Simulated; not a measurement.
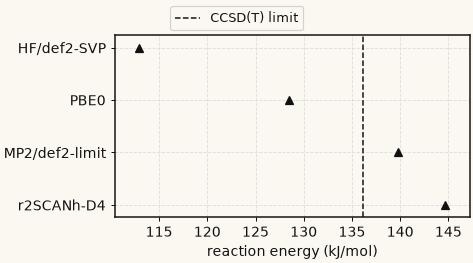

Electronic reaction energy of Si₂F₆ (F[Si](F)(F)[Si](F)(F)F) + H₂ ([H][H]) → Si₂HF₅ (F[SiH](F)[Si](F)(F)F) + HF (F) (SMILES in brackets) at several levels (functionals in def2-TZVPP unless a basis is named), isolated molecules at PBE0-D4 triple-zeta geometries, minima by their frequencies, no zero-point or thermal terms. The line is frozen-core CCSD(T) at the basis limit (MP2 extrapolated from triple and quadruple zeta, plus CCSD(T) less MP2 in a smaller set). No dispersion term is added to PBE0. The distance of HF/def2-SVP to the limit includes basis error.

What do zero-point energy and temperature add?

Answer. Zero-point change 12.2 kJ/mol; at 298.15 K and 1 bar the CCSD(T) limit plus thermal terms gives an enthalpy of reaction of 146.3 and a free energy of 134.2 kJ/mol (harmonic PBE0-D4 modes, ideal gas).

Give the values.

Answer.
```tsv
level	kJ/mol	less CCSD(T) limit
HF/def2-SVP	112.9	−23.3
PBE0	128.5	−7.7
MP2/def2-limit	139.8	3.6
r2SCANh-D4	144.7	8.5
CCSD(T) limit	136.2	0.0
```
